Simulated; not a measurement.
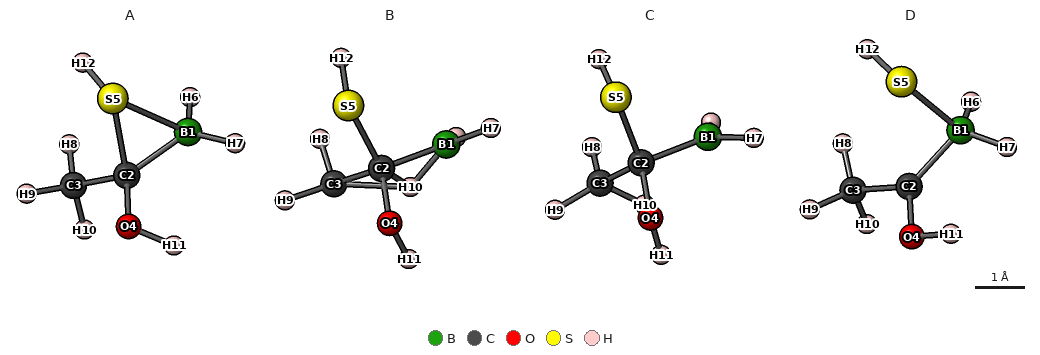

4 geometries from one relaxation of C$_{2}$H$_{7}$BOS, in shuffled order. Style: ball-and-stick. Shown face on.

The run was meant to prepare an end point of a later path (hydrogen shift) calculation, from a guessed geometry; whether the relaxed structure still is that end point isn't judged here.

The calculation used RKS BHLYP/6-31G*. Settings: no spin polarisation; force threshold 0.02 eV/Å; at most 50 steps.

> Order the frames from highest to lowest energy.

B, C, A, D. They are steps 0, 5, 11, 27, at +8.300 eV, +1.857 eV, +0.320 eV relative to the last. The largest move after the best rigid fit is that of H10, 1.91 Å. By element the largest moves are H 1.91 Å, S 0.85 Å, C 0.51 Å, B 0.50 Å, O 0.44 Å. Among the contacts that change: B1–H10 1.170 → 3.274 Å, C2–H10 1.110 → 2.078 Å, B1–S5 2.754 → 1.969 Å, C2–S5 1.828 → 2.510 Å. New bonds form: B1–S5 (2.75 → 1.97 Å). Bonds break: B1–H10 (1.17 → 3.27 Å), C2–S5 (1.83 → 2.51 Å). Among the angles between lasting bonds that change: B1–C2–C3 109.6° → 126.9°, C2–B1–H7 120.3° → 110.9°, C2–B1–H6 124.8° → 115.6°. The energy falls by 8.300 eV in 24 accepted moves (27 points after the start). Largest force component: 5.6 eV/Å at the start, 0.014 eV/Å at the end. The line search rejected the trial steps at points 13, 18, 26 of the run, counted from 0.

Run time: the BHLYP/6-31G* relaxation behind this (12 atoms in its input) needed 80 s of wall time on 2 threads of Intel Xeon Platinum 8488C (Sapphire Rapids), with a peak memory of 0.22 GiB. Launch command: `dft run input.yaml --threads 2 --pin off --max-ram 3072MiB --backend cpu --events-out ev --progress --plain --runs-dir out`. The host was shared with other jobs. The program was a development build.
